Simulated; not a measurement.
SiH5Cl: molecular dynamics (part 1 of 4)

System: SiH5Cl.
Method: RKS revPBE-D4/def2-SVP.

It belongs to a series of runs on one base structure; here: dynamics from the highest image of the converged band. Figures and captions count atoms from 1; the log counts them from 0 in places.

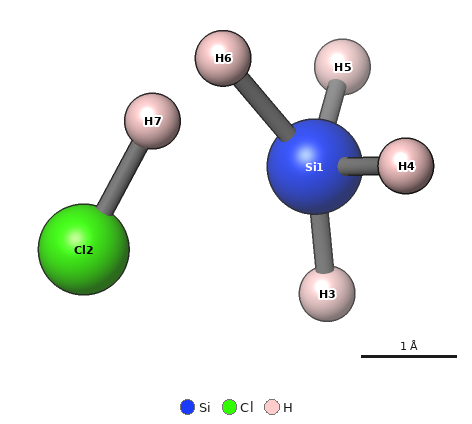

*The input geometry (ball-and-stick view, seen at a tilt; atoms are numbered from 1 in the order of the input).*

**Input**
```yaml
crystal:
  periodic: [false, false, false]
  atoms:
    - { symbol: Si, position_ang: [-0.199305, 0.0, -0.075039] }
    - { symbol: Cl, position_ang: [-0.037003, 0.0, 2.524233] }
    - { symbol: H, position_ang: [1.295893, 0.0, 0.07469] }
    - { symbol: H, position_ang: [-0.571437, 1.259657, -0.805654] }
    - { symbol: H, position_ang: [-0.571437, -1.259657, -0.805654] }
    - { symbol: H, position_ang: [-1.750211, 0.0, 0.646595] }
    - { symbol: H, position_ang: [-1.273199, 0.0, 1.523531] }
basis:
  gaussian: { orbitals: def2-SVP }
hamiltonian:
  xc: revpbe
  dispersion: d4
md:
  timestep: 0.5
  n_steps: 200
  ensemble: nve
  temperature: 100.0
  initial_velocities: maxwell_boltzmann
  seed: 9806
```

Run on 1 thread of Arm Neoverse V1, 24 GiB of memory available, shared host.

Launch command:
```bash
dft run input.yaml --threads 1 --pin off --max-ram 2048MiB --backend cpu --events-out ev --progress --plain --runs-dir out
```

**What the program printed**
```
Engine: dft, aarch64-unknown-linux-gnu
Functional definition: revPBE
  parameter kappa = 1.245
  parameter beta = 0.06672455060314922
  exchange = pbe_x(kappa = kappa, mu = beta*pi^2/3)
  correlation = pbe_c(beta = beta)
681 factors; their error is unknown
mean field evaluation 1: about -20468.8139 eV, gradient 1.3e1 eV
mean field evaluation 2: about -20469.2741 eV, gradient 6.4e0 eV
mean field evaluation 4: about -20469.3897 eV, gradient 8.1e-1 eV
mean field evaluation 8: about -20469.3419 eV, gradient 1.2e-1 eV
mean field evaluation 16: about -20469.3420 eV, gradient 9.3e-6 eV
mean field -20469.34197387 eV, -752.2344429214 hartree, gradient 9.3e-6 eV, S^2 0.000000; 0 other end points of the search recorded, 0 dependent functions left out
the calculation of the forces begins
reference -20469.34200918 eV, -752.2344442191 hartree; 18, 18 occupied and 43, 43 virtual orbitals, 681 factors
md step     0: t =     0.00 fs  T =   100.0 K  F+E_penalty+E_count = -20469.68824735 eV  E_kin = 0.064630 eV  conserved = -20469.62361735 eV  (26 SCF iters)
these checks for a lower state are left out or cut short: starts, cluster_reference, orbital_swaps, neighbouring_geometries, increment
681 factors; their error is unknown
mean field -20469.34156599 eV, -752.2344279320 hartree, gradient 9.1e-6 eV, S^2 0.000000; 0 other end points of the search recorded, 0 dependent functions left out
the calculation of the forces begins
reference -20469.34160124 eV, -752.2344292275 hartree; 18, 18 occupied and 43, 43 virtual orbitals, 681 factors
md step     1: t =     0.50 fs  T =    98.9 K  F+E_penalty+E_count = -20469.68753690 eV  E_kin = 0.063921 eV  conserved = -20469.62361617 eV  (29 SCF iters, 3 dispersion substeps)
[... from here on the SCF iterations and repeated set-up lines of each step are left out, up to the last step ...]
md step     2: t =     1.00 fs  T =    95.7 K  F+E_penalty+E_count = -20469.68544878 eV  E_kin = 0.061842 eV  conserved = -20469.62360670 eV  (29 SCF iters, 3 dispersion substeps)
md step     3: t =     1.50 fs  T =    90.6 K  F+E_penalty+E_count = -20469.68214713 eV  E_kin = 0.058557 eV  conserved = -20469.62358965 eV  (28 SCF iters, 3 dispersion substeps)
md step     4: t =     2.00 fs  T =    84.1 K  F+E_penalty+E_count = -20469.67791047 eV  E_kin = 0.054344 eV  conserved = -20469.62356690 eV  (28 SCF iters, 3 dispersion substeps)
md step     5: t =     2.50 fs  T =    76.7 K  F+E_penalty+E_count = -20469.67310139 eV  E_kin = 0.049560 eV  conserved = -20469.62354136 eV  (29 SCF iters, 3 dispersion substeps)
md step     6: t =     3.00 fs  T =    69.0 K  F+E_penalty+E_count = -20469.66812248 eV  E_kin = 0.044606 eV  conserved = -20469.62351623 eV  (28 SCF iters, 3 dispersion substeps)
md step     7: t =     3.50 fs  T =    61.7 K  F+E_penalty+E_count = -20469.66336537 eV  E_kin = 0.039870 eV  conserved = -20469.62349503 eV  (28 SCF iters, 3 dispersion substeps)
md step     8: t =     4.00 fs  T =    55.2 K  F+E_penalty+E_count = -20469.65915912 eV  E_kin = 0.035679 eV  conserved = -20469.62348047 eV  (28 SCF iters, 3 dispersion substeps)
md step     9: t =     4.50 fs  T =    49.9 K  F+E_penalty+E_count = -20469.65572942 eV  E_kin = 0.032255 eV  conserved = -20469.62347397 eV  (27 SCF iters, 3 dispersion substeps)
md step    10: t =     5.00 fs  T =    46.0 K  F+E_penalty+E_count = -20469.65317723 eV  E_kin = 0.029702 eV  conserved = -20469.62347531 eV  (27 SCF iters, 3 dispersion substeps)
md step    11: t =     5.50 fs  T =    43.3 K  F+E_penalty+E_count = -20469.65148262 eV  E_kin = 0.028000 eV  conserved = -20469.62348257 eV  (27 SCF iters, 3 dispersion substeps)
md step    12: t =     6.00 fs  T =    41.8 K  F+E_penalty+E_count = -20469.65053372 eV  E_kin = 0.027041 eV  conserved = -20469.62349286 eV  (21 SCF iters, 3 dispersion substeps)
md step    13: t =     6.50 fs  T =    41.3 K  F+E_penalty+E_count = -20469.65017330 eV  E_kin = 0.026671 eV  conserved = -20469.62350263 eV  (27 SCF iters, 3 dispersion substeps)
md step    14: t =     7.00 fs  T =    41.4 K  F+E_penalty+E_count = -20469.65025323 eV  E_kin = 0.026744 eV  conserved = -20469.62350874 eV  (27 SCF iters, 3 dispersion substeps)
md step    15: t =     7.50 fs  T =    42.0 K  F+E_penalty+E_count = -20469.65068368 eV  E_kin = 0.027175 eV  conserved = -20469.62350897 eV  (27 SCF iters, 3 dispersion substeps)
md step    16: t =     8.00 fs  T =    43.3 K  F+E_penalty+E_count = -20469.65146814 eV  E_kin = 0.027965 eV  conserved = -20469.62350286 eV  (27 SCF iters, 3 dispersion substeps)
md step    17: t =     8.50 fs  T =    45.2 K  F+E_penalty+E_count = -20469.65271575 eV  E_kin = 0.029226 eV  conserved = -20469.62348965 eV  (28 SCF iters, 3 dispersion substeps)
md step    18: t =     9.00 fs  T =    48.2 K  F+E_penalty+E_count = -20469.65463812 eV  E_kin = 0.031167 eV  conserved = -20469.62347150 eV  (24 SCF iters, 3 dispersion substeps)
md step    19: t =     9.50 fs  T =    52.7 K  F+E_penalty+E_count = -20469.65752268 eV  E_kin = 0.034072 eV  conserved = -20469.62345071 eV  (28 SCF iters, 3 dispersion substeps)
md step    20: t =    10.00 fs  T =    59.2 K  F+E_penalty+E_count = -20469.66169645 eV  E_kin = 0.038267 eV  conserved = -20469.62342967 eV  (29 SCF iters, 3 dispersion substeps)
md step    21: t =    10.50 fs  T =    68.2 K  F+E_penalty+E_count = -20469.66748423 eV  E_kin = 0.044073 eV  conserved = -20469.62341087 eV  (28 SCF iters, 3 dispersion substeps)
md step    22: t =    11.00 fs  T =    80.1 K  F+E_penalty+E_count = -20469.67516661 eV  E_kin = 0.051770 eV  conserved = -20469.62339649 eV  (29 SCF iters, 3 dispersion substeps)
md step    23: t =    11.50 fs  T =    95.2 K  F+E_penalty+E_count = -20469.68494533 eV  E_kin = 0.061557 eV  conserved = -20469.62338848 eV  (28 SCF iters, 3 dispersion substeps)
md step    24: t =    12.00 fs  T =   113.8 K  F+E_penalty+E_count = -20469.69692053 eV  E_kin = 0.073533 eV  conserved = -20469.62338793 eV  (28 SCF iters, 3 dispersion substeps)
md step    25: t =    12.50 fs  T =   135.7 K  F+E_penalty+E_count = -20469.71108475 eV  E_kin = 0.087689 eV  conserved = -20469.62339545 eV  (28 SCF iters, 3 dispersion substeps)
md step    26: t =    13.00 fs  T =   160.8 K  F+E_penalty+E_count = -20469.72732994 eV  E_kin = 0.103919 eV  conserved = -20469.62341140 eV  (28 SCF iters, 3 dispersion substeps)
md step    27: t =    13.50 fs  T =   188.8 K  F+E_penalty+E_count = -20469.74545564 eV  E_kin = 0.122020 eV  conserved = -20469.62343595 eV  (28 SCF iters, 3 dispersion substeps)
md step    28: t =    14.00 fs  T =   219.2 K  F+E_penalty+E_count = -20469.76516616 eV  E_kin = 0.141698 eV  conserved = -20469.62346814 eV  (27 SCF iters, 3 dispersion substeps)
md step    29: t =    14.50 fs  T =   251.5 K  F+E_penalty+E_count = -20469.78606930 eV  E_kin = 0.162566 eV  conserved = -20469.62350367 eV  (28 SCF iters, 3 dispersion substeps)
md step    30: t =    15.00 fs  T =   285.0 K  F+E_penalty+E_count = -20469.80772860 eV  E_kin = 0.184195 eV  conserved = -20469.62353405 eV  (27 SCF iters, 3 dispersion substeps)
md step    31: t =    15.50 fs  T =   319.2 K  F+E_penalty+E_count = -20469.82981286 eV  E_kin = 0.206269 eV  conserved = -20469.62354400 eV  (27 SCF iters, 3 dispersion substeps)
md step    32: t =    16.00 fs  T =   354.0 K  F+E_penalty+E_count = -20469.85233519 eV  E_kin = 0.228816 eV  conserved = -20469.62351950 eV  (27 SCF iters, 3 dispersion substeps)
md step    33: t =    16.50 fs  T =   390.5 K  F+E_penalty+E_count = -20469.87586650 eV  E_kin = 0.252410 eV  conserved = -20469.62345659 eV  (28 SCF iters, 3 dispersion substeps)
md step    34: t =    17.00 fs  T =   430.4 K  F+E_penalty+E_count = -20469.90156755 eV  E_kin = 0.278195 eV  conserved = -20469.62337217 eV  (27 SCF iters, 3 dispersion substeps)
md step    35: t =    17.50 fs  T =   475.9 K  F+E_penalty+E_count = -20469.93089906 eV  E_kin = 0.307595 eV  conserved = -20469.62330396 eV  (27 SCF iters, 3 dispersion substeps)
md step    36: t =    18.00 fs  T =   528.8 K  F+E_penalty+E_count = -20469.96503567 eV  E_kin = 0.341743 eV  conserved = -20469.62329218 eV  (24 SCF iters, 3 dispersion substeps)
md step    37: t =    18.50 fs  T =   589.4 K  F+E_penalty+E_count = -20470.00426492 eV  E_kin = 0.380913 eV  conserved = -20469.62335171 eV  (27 SCF iters, 3 dispersion substeps)
md step    38: t =    19.00 fs  T =   656.5 K  F+E_penalty+E_count = -20470.04777480 eV  E_kin = 0.424317 eV  conserved = -20469.62345781 eV  (27 SCF iters, 3 dispersion substeps)
md step    39: t =    19.50 fs  T =   727.9 K  F+E_penalty+E_count = -20470.09402305 eV  E_kin = 0.470461 eV  conserved = -20469.62356166 eV  (27 SCF iters, 3 dispersion substeps)
md step    40: t =    20.00 fs  T =   801.2 K  F+E_penalty+E_count = -20470.14146370 eV  E_kin = 0.517842 eV  conserved = -20469.62362144 eV  (27 SCF iters, 3 dispersion substeps)
md step    41: t =    20.50 fs  T =   875.0 K  F+E_penalty+E_count = -20470.18916598 eV  E_kin = 0.565540 eV  conserved = -20469.62362567 eV  (28 SCF iters, 3 dispersion substeps)
md step    42: t =    21.00 fs  T =   949.1 K  F+E_penalty+E_count = -20470.23697507 eV  E_kin = 0.613383 eV  conserved = -20469.62359212 eV  (27 SCF iters, 3 dispersion substeps)
md step    43: t =    21.50 fs  T =  1023.8 K  F+E_penalty+E_count = -20470.28522883 eV  E_kin = 0.661681 eV  conserved = -20469.62354832 eV  (27 SCF iters, 3 dispersion substeps)
md step    44: t =    22.00 fs  T =  1099.9 K  F+E_penalty+E_count = -20470.33437133 eV  E_kin = 0.710858 eV  conserved = -20469.62351355 eV  (27 SCF iters, 3 dispersion substeps)
md step    45: t =    22.50 fs  T =  1177.9 K  F+E_penalty+E_count = -20470.38477376 eV  E_kin = 0.761276 eV  conserved = -20469.62349801 eV  (25 SCF iters, 3 dispersion substeps)
md step    46: t =    23.00 fs  T =  1258.2 K  F+E_penalty+E_count = -20470.43670379 eV  E_kin = 0.813190 eV  conserved = -20469.62351418 eV  (26 SCF iters, 3 dispersion substeps)
md step    47: t =    23.50 fs  T =  1340.8 K  F+E_penalty+E_count = -20470.49015492 eV  E_kin = 0.866577 eV  conserved = -20469.62357753 eV  (25 SCF iters, 3 dispersion substeps)
md step    48: t =    24.00 fs  T =  1424.7 K  F+E_penalty+E_count = -20470.54447279 eV  E_kin = 0.920781 eV  conserved = -20469.62369223 eV  (25 SCF iters, 3 dispersion substeps)
md step    49: t =    24.50 fs  T =  1507.5 K  F+E_penalty+E_count = -20470.59815156 eV  E_kin = 0.974330 eV  conserved = -20469.62382205 eV  (25 SCF iters, 3 dispersion substeps)
md step    50: t =    25.00 fs  T =  1586.7 K  F+E_penalty+E_count = -20470.64935041 eV  E_kin = 1.025457 eV  conserved = -20469.62389377 eV  (25 SCF iters, 3 dispersion substeps)
md step    51: t =    25.50 fs  T =  1660.6 K  F+E_penalty+E_count = -20470.69708719 eV  E_kin = 1.073247 eV  conserved = -20469.62384014 eV  (25 SCF iters, 3 dispersion substeps)
md step    52: t =    26.00 fs  T =  1730.8 K  F+E_penalty+E_count = -20470.74228998 eV  E_kin = 1.118623 eV  conserved = -20469.62366678 eV  (25 SCF iters, 3 dispersion substeps)
md step    53: t =    26.50 fs  T =  1801.3 K  F+E_penalty+E_count = -20470.78765515 eV  E_kin = 1.164171 eV  conserved = -20469.62348373 eV  (25 SCF iters, 3 dispersion substeps)
md step    54: t =    27.00 fs  T =  1876.1 K  F+E_penalty+E_count = -20470.83596026 eV  E_kin = 1.212525 eV  conserved = -20469.62343503 eV  (26 SCF iters, 3 dispersion substeps)
md step    55: t =    27.50 fs  T =  1956.3 K  F+E_penalty+E_count = -20470.88792642 eV  E_kin = 1.264357 eV  conserved = -20469.62356973 eV  (22 SCF iters, 3 dispersion substeps)
md step    56: t =    28.00 fs  T =  2038.9 K  F+E_penalty+E_count = -20470.94150733 eV  E_kin = 1.317716 eV  conserved = -20469.62379111 eV  (26 SCF iters, 3 dispersion substeps)
md step    57: t =    28.50 fs  T =  2118.8 K  F+E_penalty+E_count = -20470.99332132 eV  E_kin = 1.369373 eV  conserved = -20469.62394796 eV  (26 SCF iters, 3 dispersion substeps)
md step    58: t =    29.00 fs  T =  2192.4 K  F+E_penalty+E_count = -20471.04091880 eV  E_kin = 1.416960 eV  conserved = -20469.62395871 eV  (27 SCF iters, 3 dispersion substeps)
md step    59: t =    29.50 fs  T =  2259.3 K  F+E_penalty+E_count = -20471.08405036 eV  E_kin = 1.460201 eV  conserved = -20469.62384892 eV  (26 SCF iters, 3 dispersion substeps)
md step    60: t =    30.00 fs  T =  2321.9 K  F+E_penalty+E_count = -20471.12431593 eV  E_kin = 1.500615 eV  conserved = -20469.62370100 eV  (26 SCF iters, 3 dispersion substeps)
md step    61: t =    30.50 fs  T =  2383.3 K  F+E_penalty+E_count = -20471.16389843 eV  E_kin = 1.540306 eV  conserved = -20469.62359208 eV  (26 SCF iters, 3 dispersion substeps)
md step    62: t =    31.00 fs  T =  2446.0 K  F+E_penalty+E_count = -20471.20438972 eV  E_kin = 1.580822 eV  conserved = -20469.62356780 eV  (27 SCF iters, 3 dispersion substeps)
md step    63: t =    31.50 fs  T =  2510.5 K  F+E_penalty+E_count = -20471.24615744 eV  E_kin = 1.622517 eV  conserved = -20469.62364044 eV  (26 SCF iters, 3 dispersion substeps)
md step    64: t =    32.00 fs  T =  2575.2 K  F+E_penalty+E_count = -20471.28815505 eV  E_kin = 1.664363 eV  conserved = -20469.62379162 eV  (27 SCF iters, 3 dispersion substeps)
md step    65: t =    32.50 fs  T =  2636.8 K  F+E_penalty+E_count = -20471.32814855 eV  E_kin = 1.704189 eV  conserved = -20469.62395958 eV  (27 SCF iters, 3 dispersion substeps)
md step    66: t =    33.00 fs  T =  2691.6 K  F+E_penalty+E_count = -20471.36363189 eV  E_kin = 1.739582 eV  conserved = -20469.62404976 eV  (27 SCF iters, 3 dispersion substeps)
md step    67: t =    33.50 fs  T =  2737.6 K  F+E_penalty+E_count = -20471.39331561 eV  E_kin = 1.769332 eV  conserved = -20469.62398399 eV  (27 SCF iters, 3 dispersion substeps)
md step    68: t =    34.00 fs  T =  2776.6 K  F+E_penalty+E_count = -20471.41829811 eV  E_kin = 1.794517 eV  conserved = -20469.62378089 eV  (27 SCF iters, 3 dispersion substeps)
md step    69: t =    34.50 fs  T =  2813.2 K  F+E_penalty+E_count = -20471.44173007 eV  E_kin = 1.818151 eV  conserved = -20469.62357889 eV  (27 SCF iters, 3 dispersion substeps)
md step    70: t =    35.00 fs  T =  2851.9 K  F+E_penalty+E_count = -20471.46669530 eV  E_kin = 1.843152 eV  conserved = -20469.62354323 eV  (27 SCF iters, 3 dispersion substeps)
md step    71: t =    35.50 fs  T =  2893.5 K  F+E_penalty+E_count = -20471.49376411 eV  E_kin = 1.870053 eV  conserved = -20469.62371143 eV  (27 SCF iters, 3 dispersion substeps)
md step    72: t =    36.00 fs  T =  2934.4 K  F+E_penalty+E_count = -20471.52043672 eV  E_kin = 1.896481 eV  conserved = -20469.62395557 eV  (23 SCF iters, 3 dispersion substeps)
md step    73: t =    36.50 fs  T =  2969.1 K  F+E_penalty+E_count = -20471.54302408 eV  E_kin = 1.918918 eV  conserved = -20469.62410644 eV  (27 SCF iters, 3 dispersion substeps)
md step    74: t =    37.00 fs  T =  2994.1 K  F+E_penalty+E_count = -20471.55919580 eV  E_kin = 1.935106 eV  conserved = -20469.62408965 eV  (27 SCF iters, 3 dispersion substeps)
md step    75: t =    37.50 fs  T =  3009.8 K  F+E_penalty+E_count = -20471.56916458 eV  E_kin = 1.945215 eV  conserved = -20469.62394961 eV  (27 SCF iters, 3 dispersion substeps)
md step    76: t =    38.00 fs  T =  3019.2 K  F+E_penalty+E_count = -20471.57506387 eV  E_kin = 1.951279 eV  conserved = -20469.62378507 eV  (27 SCF iters, 3 dispersion substeps)
md step    77: t =    38.50 fs  T =  3026.1 K  F+E_penalty+E_count = -20471.57943810 eV  E_kin = 1.955755 eV  conserved = -20469.62368298 eV  (26 SCF iters, 3 dispersion substeps)
md step    78: t =    39.00 fs  T =  3033.0 K  F+E_penalty+E_count = -20471.58390816 eV  E_kin = 1.960219 eV  conserved = -20469.62368947 eV  (27 SCF iters, 3 dispersion substeps)
md step    79: t =    39.50 fs  T =  3039.9 K  F+E_penalty+E_count = -20471.58847827 eV  E_kin = 1.964673 eV  conserved = -20469.62380566 eV  (26 SCF iters, 3 dispersion substeps)
md step    80: t =    40.00 fs  T =  3044.3 K  F+E_penalty+E_count = -20471.59149048 eV  E_kin = 1.967501 eV  conserved = -20469.62398963 eV  (26 SCF iters, 3 dispersion substeps)
md step    81: t =    40.50 fs  T =  3042.1 K  F+E_penalty+E_count = -20471.59025230 eV  E_kin = 1.966097 eV  conserved = -20469.62415561 eV  (27 SCF iters, 3 dispersion substeps)
md step    82: t =    41.00 fs  T =  3029.8 K  F+E_penalty+E_count = -20471.58237140 eV  E_kin = 1.958168 eV  conserved = -20469.62420344 eV  (27 SCF iters, 3 dispersion substeps)
md step    83: t =    41.50 fs  T =  3006.7 K  F+E_penalty+E_count = -20471.56730539 eV  E_kin = 1.943221 eV  conserved = -20469.62408464 eV  (27 SCF iters, 3 dispersion substeps)
md step    84: t =    42.00 fs  T =  2975.7 K  F+E_penalty+E_count = -20471.54705014 eV  E_kin = 1.923181 eV  conserved = -20469.62386927 eV  (27 SCF iters, 3 dispersion substeps)
md step    85: t =    42.50 fs  T =  2941.8 K  F+E_penalty+E_count = -20471.52501252 eV  E_kin = 1.901286 eV  conserved = -20469.62372696 eV  (27 SCF iters, 3 dispersion substeps)
md step    86: t =    43.00 fs  T =  2908.3 K  F+E_penalty+E_count = -20471.50345355 eV  E_kin = 1.879664 eV  conserved = -20469.62378975 eV  (27 SCF iters, 3 dispersion substeps)
md step    87: t =    43.50 fs  T =  2874.1 K  F+E_penalty+E_count = -20471.48154884 eV  E_kin = 1.857528 eV  conserved = -20469.62402071 eV  (27 SCF iters, 3 dispersion substeps)
md step    88: t =    44.00 fs  T =  2834.1 K  F+E_penalty+E_count = -20471.45592873 eV  E_kin = 1.831679 eV  conserved = -20469.62424956 eV  (27 SCF iters, 3 dispersion substeps)
md step    89: t =    44.50 fs  T =  2783.3 K  F+E_penalty+E_count = -20471.42319468 eV  E_kin = 1.798864 eV  conserved = -20469.62433020 eV  (27 SCF iters, 3 dispersion substeps)
md step    90: t =    45.00 fs  T =  2720.0 K  F+E_penalty+E_count = -20471.38215396 eV  E_kin = 1.757915 eV  conserved = -20469.62423881 eV  (24 SCF iters, 3 dispersion substeps)
md step    91: t =    45.50 fs  T =  2646.1 K  F+E_penalty+E_count = -20471.33425148 eV  E_kin = 1.710198 eV  conserved = -20469.62405330 eV  (27 SCF iters, 3 dispersion substeps)
md step    92: t =    46.00 fs  T =  2566.2 K  F+E_penalty+E_count = -20471.28243556 eV  E_kin = 1.658560 eV  conserved = -20469.62387535 eV  (27 SCF iters, 3 dispersion substeps)
md step    93: t =    46.50 fs  T =  2484.6 K  F+E_penalty+E_count = -20471.22958628 eV  E_kin = 1.605810 eV  conserved = -20469.62377674 eV  (27 SCF iters, 3 dispersion substeps)
md step    94: t =    47.00 fs  T =  2403.8 K  F+E_penalty+E_count = -20471.17737699 eV  E_kin = 1.553592 eV  conserved = -20469.62378521 eV  (27 SCF iters, 3 dispersion substeps)
md step    95: t =    47.50 fs  T =  2323.9 K  F+E_penalty+E_count = -20471.12584168 eV  E_kin = 1.501960 eV  conserved = -20469.62388144 eV  (27 SCF iters, 3 dispersion substeps)
md step    96: t =    48.00 fs  T =  2243.0 K  F+E_penalty+E_count = -20471.07366959 eV  E_kin = 1.449671 eV  conserved = -20469.62399855 eV  (27 SCF iters, 3 dispersion substeps)
md step    97: t =    48.50 fs  T =  2158.8 K  F+E_penalty+E_count = -20471.01924772 eV  E_kin = 1.395211 eV  conserved = -20469.62403640 eV  (26 SCF iters, 3 dispersion substeps)
md step    98: t =    49.00 fs  T =  2070.7 K  F+E_penalty+E_count = -20470.96221819 eV  E_kin = 1.338307 eV  conserved = -20469.62391098 eV  (26 SCF iters, 3 dispersion substeps)
md step    99: t =    49.50 fs  T =  1982.2 K  F+E_penalty+E_count = -20470.90473125 eV  E_kin = 1.281102 eV  conserved = -20469.62362951 eV  (26 SCF iters, 3 dispersion substeps)
md step   100: t =    50.00 fs  T =  1899.9 K  F+E_penalty+E_count = -20470.85125157 eV  E_kin = 1.227925 eV  conserved = -20469.62332651 eV  (26 SCF iters, 3 dispersion substeps)
md step   101: t =    50.50 fs  T =  1830.9 K  F+E_penalty+E_count = -20470.80648650 eV  E_kin = 1.183306 eV  conserved = -20469.62318008 eV  (26 SCF iters, 3 dispersion substeps)
```

The revPBE-D4/def2-SVP dynamics run behind this (7 atoms in its input) took 3.7 min of wall time on one thread of Arm Neoverse V1. The machine was shared, so the time is rough. The program was a development build.
